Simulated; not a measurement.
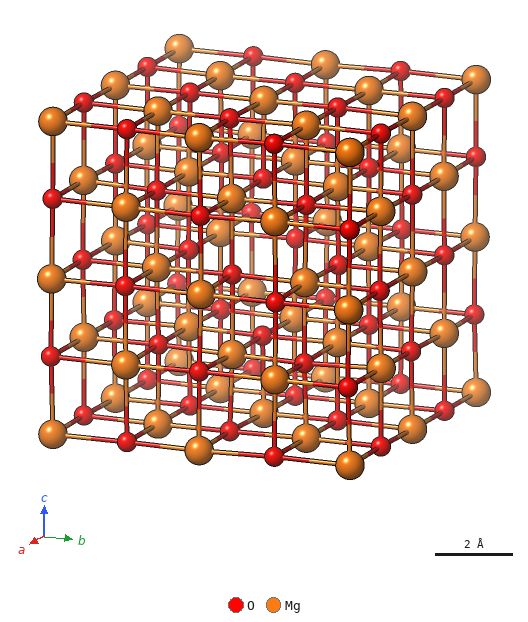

**Figure 1.** The structure as given in the input (ball-and-stick view of the cell of the calculation, seen slightly off an axis). An atom can appear more than once, as a periodic image.

**Mg31O32 (charge −2): geometry relaxation (part 1 of 2)**

Mg31O32 (defect cell, 63 atoms in the cell, total charge −2), computed with DFT, PBEsol, PAW, plane waves.

**Log**
```
Pseudopotentials: kind: paw
Functional definition: PBEsol
  exchange = pbesol_x
  correlation = pbesol_c
Crystal: 63 atoms, lattice volume = 598.823 Å³
Basis set: ecut = 420 eV, 11753 PW (Γ), exchange–correlation on 120×120×120 points (8 copies of the dense FFT grid, shifted against one another)
Bands: 315, of which v1, the nominal top of the filled ones, is band 252 counted from 1 (251 counted from 0)
Symmetry: 1 space group operations
k-points: 1
Non-local potential: O, projectors of the file, l = 0: 2, l = 1: 2, l = 2: 1
Non-local potential: Mg, projectors of the file, l = 0: 3, l = 1: 2, l = 2: 1
PAW form: soft (Blöchl's): semilocal exchange-correlation on the pseudo side does not see the compensation charge
PAW frozen core: O, regenerated for the run's functional, and the local potential with it (the file was generated under x = pbe(κ = 0.804, μ = 0.2195149727645171), c = pbe(β = 0.06672455060314922))
PAW frozen core: Mg, regenerated for the run's functional, and the local potential with it (the file was generated under x = pbe(κ = 0.804, μ = 0.2195149727645171), c = pbe(β = 0.06672455060314922))
PAW one-centre angular grid: O, 110 points (default); XC on 64 Gauss nodes
PAW one-centre angular grid: Mg, 110 points (default); XC on 64 Gauss nodes
Initial density: superposition of atomic densities (neutral atoms scaled as one to the charged cell's electrons: chi_scale 0, normalization atom), corrected by the library's trained network
Initial wavefunctions: pseudopotential atomic-orbital guess
Functional: x = pbesol(κ = 0.804, μ = 0.12345679012345678), c = pbesol(β = 0.046)
SCF iter   1: F=—  HF=-77290.549322 eV  |F-HF|=—  |Δ(HF+E_count)|=         —  Δρ=2.21e-2  dr2=1.96e0  ethr=1.77e-3  ⟨swp⟩=6.0  Hψ=1351  notcnv=0  defer=20
preconditioner: auto → Resta (q_TF=auto, 2.651 Å⁻¹)  ε∞=3.4  [insulator: Δε(μ)=4.662 eV  Ē_g=15.558 eV  σ=0.010 eV  W_gap=1.00  n_scr=178 (ndim 8)  ℏωp=24.3 eV  f_vac=0.006  D(μ)=0.00/eV (n_scr^D=0)  ε∞_Penn≈3.4]
SCF iter   2: F=—  HF=-77289.932265 eV  |F-HF|=—  |Δ(HF+E_count)|=   6.17e-1  Δρ=8.45e-3  dr2=3.72e-1  ethr=3.90e-4  ⟨swp⟩=3.0  Hψ=588  notcnv=0  defer=59
SCF iter   3: F=—  HF=-77289.825126 eV  |F-HF|=—  |Δ(HF+E_count)|=   1.07e-1  Δρ=1.63e-3  dr2=2.59e-2  ethr=7.38e-5  ⟨swp⟩=3.0  Hψ=481  notcnv=0  defer=59
SCF iter   4: F=—  HF=-77289.821100 eV  |F-HF|=—  |Δ(HF+E_count)|=   4.03e-3  Δρ=3.31e-4  dr2=9.22e-4  ethr=5.14e-6  ⟨swp⟩=3.0  Hψ=363  notcnv=0  defer=59
SCF iter   5: F=—  HF=-77289.813017 eV  |F-HF|=—  |Δ(HF+E_count)|=   8.08e-3  Δρ=1.45e-4  dr2=1.01e-4  ethr=1.83e-7  ⟨swp⟩=3.0  Hψ=558  notcnv=0  defer=59
SCF iter   6: F=-77289.813005 eV  HF=-77289.813004 eV  |F-HF|=1.11e-6  |Δ(HF+E_count)|=   1.35e-5  Δρ=2.38e-5  dr2=3.58e-6  ethr=4.46e-9  ⟨swp⟩=12.0  Hψ=1898  notcnv=0
SCF 1 converged in 6 iterations: F = -77289.813005 eV  dr2 = 3.58e-6
  greatest PAW one-centre occupation: 1.000 electrons in one spin orbital (limit 2), on the Mg atom at site 38 (counted from 0), in its partial waves of l = 0
relax step   1: F+E_penalty+E_count = -77289.81300478 eV  Δ(F+E_penalty+E_count) = +0.000e0 eV  max|allowed force component| = 2.392e0 eV/Å  Δτ_max = 0.0000 Å  (6 SCF iters, dr2 threshold 2.25e-5 eV, accepted)
Initial density: handed on by an earlier stage of this run
Initial wavefunctions: those handed on with the density
iter 1 solved again at ethr=2.73e-5 eV; its pass at ethr=3.10e-3 eV (dr2=1.38e-1 eV) is discarded
SCF iter   1: F=—  HF=-77291.528111 eV  |F-HF|=—  |Δ(HF+E_count)|=         —  Δρ=6.94e-3  dr2=1.35e-1  ethr=2.73e-5  ⟨swp⟩=2.0  Hψ=1047  notcnv=0  defer=59
preconditioner: auto → Resta (q_TF=auto, 2.651 Å⁻¹)  ε∞=3.4  [insulator: Δε(μ)=5.220 eV  Ē_g=15.733 eV  σ=0.010 eV  W_gap=1.00  n_scr=178 (ndim 8)  ℏωp=24.3 eV  f_vac=0.006  D(μ)=0.00/eV (n_scr^D=0)  ε∞_Penn≈3.4]
SCF iter   2: F=—  HF=-77291.507787 eV  |F-HF|=—  |Δ(HF+E_count)|=   2.03e-2  Δρ=3.30e-3  dr2=3.00e-2  ethr=2.67e-5  ⟨swp⟩=2.0  Hψ=362  notcnv=0  defer=59
SCF iter   3: F=—  HF=-77291.497930 eV  |F-HF|=—  |Δ(HF+E_count)|=   9.86e-3  Δρ=5.18e-4  dr2=1.33e-3  ethr=5.95e-6  ⟨swp⟩=2.0  Hψ=431  notcnv=0  defer=59
iter 4 did not close the SCF: its close was put off for the readings that it lacked (scf_convergence_deferred on its scf_iter line)
SCF iter   4: F=-77291.497834 eV  HF=-77291.497869 eV  |F-HF|=3.53e-5  |Δ(HF+E_count)|=   6.05e-5  Δρ=9.57e-5  dr2=7.93e-5  ethr=2.63e-7  ⟨swp⟩=2.0  Hψ=422  notcnv=0  defer=59
iter 5 did not close the SCF: its close was put off for the readings that it lacked (scf_convergence_deferred on its scf_iter line)
SCF iter   5: F=-77291.497861 eV  HF=-77291.497865 eV  |F-HF|=3.06e-6  |Δ(HF+E_count)|=   4.56e-6  Δρ=2.20e-5  dr2=5.46e-6  ethr=1.57e-8  ⟨swp⟩=2.0  Hψ=342  notcnv=0  defer=59
SCF iter   6: F=-77291.497863 eV  HF=-77291.497864 eV  |F-HF|=2.58e-7  |Δ(HF+E_count)|=   8.49e-7  Δρ=8.15e-6  dr2=3.95e-7  ethr=1.08e-9  ⟨swp⟩=11.0  Hψ=1299  notcnv=0
SCF 2 converged in 6 iterations: F = -77291.497863 eV  dr2 = 3.95e-7
relax step   2: F+E_penalty+E_count = -77291.49786343 eV  Δ(F+E_penalty+E_count) = -1.685e0 eV  max|allowed force component| = 7.657e-1 eV/Å  Δτ_max = 0.1256 Å  (6 SCF iters, dr2 threshold 1.00e-4 eV, accepted)
SCF iter   1: F=—  HF=-77291.898584 eV  |F-HF|=—  |Δ(HF+E_count)|=         —  Δρ=5.92e-3  dr2=1.35e-1  ethr=1.51e-4  ⟨swp⟩=4.0  Hψ=625  notcnv=0  defer=59
preconditioner: auto → Resta (q_TF=auto, 2.651 Å⁻¹)  ε∞=3.4  [insulator: Δε(μ)=5.498 eV  Ē_g=15.744 eV  σ=0.010 eV  W_gap=1.00  n_scr=178 (ndim 8)  ℏωp=24.3 eV  f_vac=0.006  D(μ)=0.00/eV (n_scr^D=0)  ε∞_Penn≈3.4]
SCF iter   2: F=—  HF=-77291.873963 eV  |F-HF|=—  |Δ(HF+E_count)|=   2.46e-2  Δρ=3.06e-3  dr2=3.80e-2  ethr=2.68e-5  ⟨swp⟩=2.0  Hψ=372  notcnv=0  defer=59
SCF iter   3: F=—  HF=-77291.868105 eV  |F-HF|=—  |Δ(HF+E_count)|=   5.86e-3  Δρ=1.34e-3  dr2=8.05e-3  ethr=7.54e-6  ⟨swp⟩=2.0  Hψ=440  notcnv=0  defer=59
SCF iter   4: F=—  HF=-77291.860243 eV  |F-HF|=—  |Δ(HF+E_count)|=   7.86e-3  Δρ=1.99e-4  dr2=2.39e-4  ethr=1.60e-6  ⟨swp⟩=2.0  Hψ=362  notcnv=0  defer=59
SCF iter   5: F=-77291.860260 eV  HF=-77291.860279 eV  |F-HF|=1.88e-5  |Δ(HF+E_count)|=   3.54e-5  Δρ=8.28e-5  dr2=3.34e-5  ethr=7.27e-9  ⟨swp⟩=11.0  Hψ=1666  notcnv=0
SCF 3 converged in 5 iterations: F = -77291.860260 eV  dr2 = 3.34e-5
  greatest PAW one-centre occupation: 1.000 electrons in one spin orbital (limit 2), on the Mg atom at site 35 (counted from 0), in its partial waves of l = 0
relax step   3: F+E_penalty+E_count = -77291.86025973 eV  Δ(F+E_penalty+E_count) = -3.624e-1 eV  max|allowed force component| = 2.290e-2 eV/Å  Δτ_max = 0.0677 Å  (5 SCF iters, dr2 threshold 3.66e-5 eV, accepted)
iter 1 solved again at ethr=6.71e-9 eV; its pass at ethr=3.10e-3 eV (dr2=3.38e-5 eV) is discarded
SCF iter   1: F=—  HF=-77291.866703 eV  |F-HF|=—  |Δ(HF+E_count)|=         —  Δρ=8.51e-5  dr2=3.40e-5  ethr=6.71e-9  ⟨swp⟩=1.0  Hψ=734  notcnv=0
preconditioner: auto → Resta (q_TF=auto, 2.651 Å⁻¹)  ε∞=3.4  [insulator: Δε(μ)=5.478 eV  Ē_g=15.740 eV  σ=0.010 eV  W_gap=1.00  n_scr=178 (ndim 8)  ℏωp=24.3 eV  f_vac=0.006  D(μ)=0.00/eV (n_scr^D=0)  ε∞_Penn≈3.4]
SCF iter   2: F=—  HF=-77291.860274 eV  |F-HF|=—  |Δ(HF+E_count)|=   6.43e-3  Δρ=2.67e-5  dr2=5.34e-6  ethr=6.71e-9  ⟨swp⟩=2.0  Hψ=508  notcnv=0
SCF iter   3: F=—  HF=-77291.860275 eV  |F-HF|=—  |Δ(HF+E_count)|=   1.05e-6  Δρ=1.51e-5  dr2=2.28e-6  ethr=1.06e-9  ⟨swp⟩=2.0  Hψ=350  notcnv=0
SCF iter   4: F=—  HF=-77291.860277 eV  |F-HF|=—  |Δ(HF+E_count)|=   1.37e-6  Δρ=5.29e-6  dr2=1.51e-7  ethr=4.52e-10  ⟨swp⟩=2.0  Hψ=358  notcnv=0
SCF iter   5: F=-77291.860277 eV  HF=-77291.860277 eV  |F-HF|=7.65e-9  |Δ(HF+E_count)|=   5.03e-8  Δρ=2.19e-6  dr2=2.34e-8  ethr=1.98e-11  ⟨swp⟩=6.0  Hψ=1132  notcnv=0
SCF 4 converged in 5 iterations: F = -77291.860277 eV  dr2 = 2.34e-8
relax step   4: F+E_penalty+E_count = -77291.86027686 eV  Δ(F+E_penalty+E_count) = -1.713e-5 eV  max|allowed force component| = 2.294e-2 eV/Å  Δτ_max = 0.0000 Å  (5 SCF iters, accepted)
```

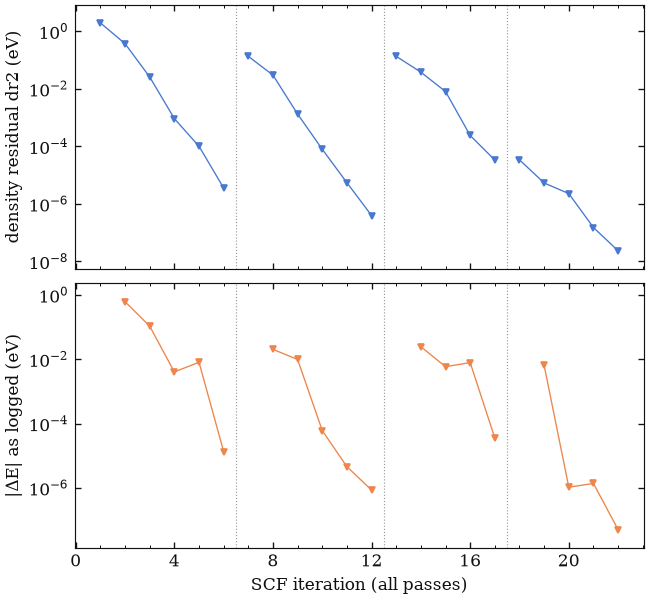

**Figure 2.** Convergence of the self-consistent field: density residual dr2 and size of the energy change against the SCF iteration. The dotted lines part the SCF passes of the relaxation: geometry steps, rejected trials and re-solves on a re-selected basis. The passes take 6, 6, 5 and 5 iterations.

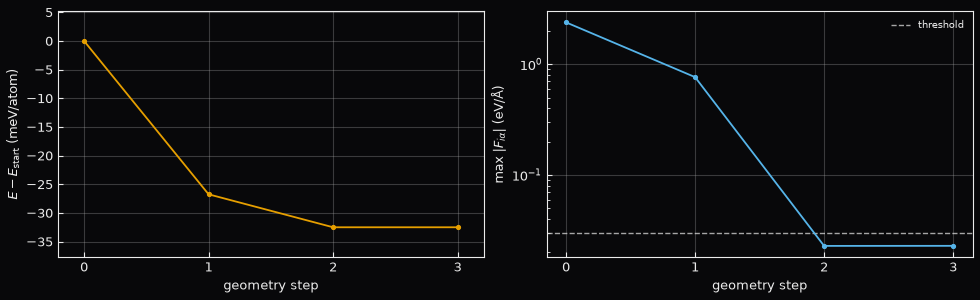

**Figure 3.** Progress of the relaxation, step by step (the first geometry is step 0 here and step 1 in the log).

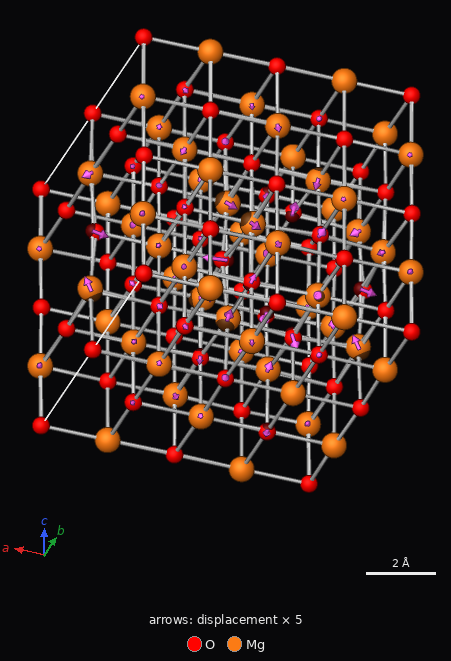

**Figure 4.** Start (faint) and end (solid) with the displacements as pink arrows, magnified 5 times (ball-and-stick view of the cell of the calculation (origin shifted), seen at an oblique angle). The energy falls by 32.5 meV per atom in 3 geometry steps. The largest force component goes from 2.4 to 0.023 eV/Å. O8 moves most: 0.16 Å. By element the largest moves are O 0.16 Å, Mg 0.12 Å. The cell stays as it was. Among the contacts that change: O8–Mg36 2.122 → 1.981 Å, O10–Mg45 2.031 → 2.162 Å, O4–Mg36 2.111 → 1.980 Å, O23–Mg39 2.099 → 1.981 Å. Among the angles that change: O8–Mg45–O14 87.9° → 100.2°, O8–Mg54–O23 89.3° → 100.3°, O8–Mg47–O16 89.9° → 100.2°. (Atoms are counted from 1 in the order of the input.)

```
SCF converged after 5 iterations
Free energy (F): -77291.860277 eV
Harris-Foulkes:  -77291.860277 eV  (|F-HF|=7.65e-9)
Internal energy: -77291.860277 eV  (E = F + TS)
E sigma→0 (E₀):  -77291.860277 eV
Fermi energy:    10.533089 eV
--- Per-component energies (eV) ---
  E_band       = -9210.994744
  E_kinetic    = 8102.720307
  E_local      = -51071.617999  (includes V_loc(G=0)·N_el)
  E_nonlocal   = 4509.158471
  E_hartree    = 17723.577590
  E_xc         = -3310.725778
  E_vxc        = -4265.839803  (∫ρ·V_xc dr)
  E_paw        = -13578.194382  (= ΣΔE_a)
  E_vpaw       = -1932.643020  (= ΣTr[D̂ρ^β])
  E_aug_tail   = 0.080532  (compensation charges beyond the density's cutoff)
  E_ewald      = -39669.812961
  E_core_change = 2.953943  (= ΣΔE_core)
  E_smearing   = -0.000000  (= −TS)
  E_closure    = 0.000000  (closes the sum)
  E_deformation_potential = -35.828965  (in the stress; not in F)
  Σ components = -77291.860277   (vs F -77291.860277, Δ=0.00e0)
--- Forces (eV/Å), atoms counted from 1 ---
  atom   1  O     -0.00226766    -0.00298906    -0.00161730
  atom   2  O      0.00855300    -0.00534978    -0.00152048
  atom   3  O     -0.00044854    -0.00348815    -0.00343118
  atom   4  O      0.01090622    -0.00159742    -0.00671200
  atom   5  O      0.00077185    -0.00049202     0.00112410
  atom   6  O      0.00012256     0.00734732     0.00217771
  atom   7  O     -0.01097369    -0.00519310    -0.00254038
  atom   8  O     -0.00928641     0.00619837     0.00893936
  atom   9  O     -0.00332960    -0.00111149    -0.00595674
  atom  10  O      0.00856345     0.00034452    -0.00149298
  atom  11  O     -0.00232398     0.00042820     0.00008885
  atom  12  O      0.00287641    -0.00056552    -0.00354984
  atom  13  O     -0.00437920     0.00488464    -0.00109702
  atom  14  O     -0.00301427     0.01018502    -0.00367335
  atom  15  O     -0.00167693    -0.00511736     0.00665454
  atom  16  O      0.00690079    -0.01072010     0.00235746
  atom  17  O     -0.00015074     0.00111178     0.00070312
  atom  18  O     -0.00394151     0.00157662     0.00374264
  atom  19  O     -0.01021035    -0.00206054    -0.00184541
  atom  20  O     -0.00505752     0.00102594    -0.01404923
  atom  21  O     -0.00078216     0.00672351     0.00409021
  atom  22  O     -0.00164477    -0.00112188    -0.00155770
  atom  23  O     -0.00483204    -0.00198365     0.01007311
  atom  24  O      0.00116469     0.00420318    -0.00872464
  atom  25  O      0.00841509     0.01331281     0.00238290
  atom  26  O      0.01003131     0.00666499    -0.00913569
  atom  27  O      0.01007771    -0.01109982     0.00439303
  atom  28  O      0.00924603    -0.01550608    -0.00466633
  atom  29  O     -0.01034194     0.01374416     0.00872110
  atom  30  O     -0.00476223     0.00572524    -0.01501977
  atom  31  O     -0.00584442    -0.01124210     0.00967016
  atom  32  O     -0.00727207    -0.00871735    -0.01147499
  atom  33  Mg     0.00207972    -0.00282054    -0.00149635
  atom  34  Mg    -0.00538826     0.00476833    -0.00152155
  atom  35  Mg     0.00581188     0.00205079     0.00411959
  atom  36  Mg    -0.00087195    -0.00266499     0.00854214
  atom  37  Mg    -0.00066311    -0.00103686     0.00260118
  atom  38  Mg    -0.00336235    -0.00161521    -0.00539270
  atom  39  Mg     0.00456441     0.00206705     0.00179893
  atom  40  Mg    -0.00205547     0.00575161     0.00382951
  atom  41  Mg    -0.00710208    -0.01148927    -0.00135958
  atom  42  Mg     0.00094737    -0.00029811     0.00106347
  atom  43  Mg    -0.01257582     0.01660266    -0.00169098
  atom  44  Mg     0.00711508     0.00005678     0.00329796
  atom  45  Mg    -0.00258944    -0.01150117     0.00133664
  atom  46  Mg     0.00086391     0.00427907    -0.00031787
  atom  47  Mg     0.00299271    -0.00126165     0.00133244
  atom  48  Mg    -0.00306080    -0.00092463     0.00186062
  atom  49  Mg     0.00101312     0.00542844     0.00171845
  atom  50  Mg    -0.00508258     0.00034284    -0.00363119
  atom  51  Mg    -0.00536519     0.00277168     0.00928621
  atom  52  Mg     0.00404233    -0.00678533    -0.00342491
  atom  53  Mg     0.00289016     0.00434310     0.00015326
  atom  54  Mg     0.02293631    -0.00035528    -0.01554613
  atom  55  Mg     0.01150194    -0.00156207     0.01295045
  atom  56  Mg     0.00055221     0.00044470     0.00703622
  atom  57  Mg    -0.00231622    -0.00245478     0.00421893
  atom  58  Mg    -0.00238466    -0.00133610     0.00512340
  atom  59  Mg     0.00095076     0.00330297    -0.00145804
  atom  60  Mg     0.00317817    -0.01437929    -0.01456540
  atom  61  Mg    -0.00407783    -0.01434733     0.01917383
  atom  62  Mg     0.00296778     0.00913553    -0.01462432
  atom  63  Mg    -0.00260192     0.01835065     0.00850306
  max |Σ_I F_I| component: 2.95e-5 eV/Å
--- Charged-cell corrections in eV (Makov–Payne, q = -2.000 e, ε = 9.800) ---
  F (periodic)     = -77291.860277  (uncorrected; the corrections below are reported, never added to it)
  E_corr1          = +0.989224  (monopole, q²α_M/2εL)
  F Makov-Payne    = -77290.871053  (F + E_corr1; no measured alignment; for a localised charge, not one spread in a band: unchecked)
--- Band table (eV) ---
```

Cost: the PBEsol relaxation behind this (63 atoms in its input) needed 20 s on one NVIDIA H100 GPU, with 4 threads of AMD EPYC 7R13. Launch command: `dft run in.yaml --threads 4 --pin off --max-ram 61750MiB --runs-dir r --events-out ev --progress --plain --backend cuda --devices 0, --max-vram 37GiB`. The host was shared, and the program was a development build.
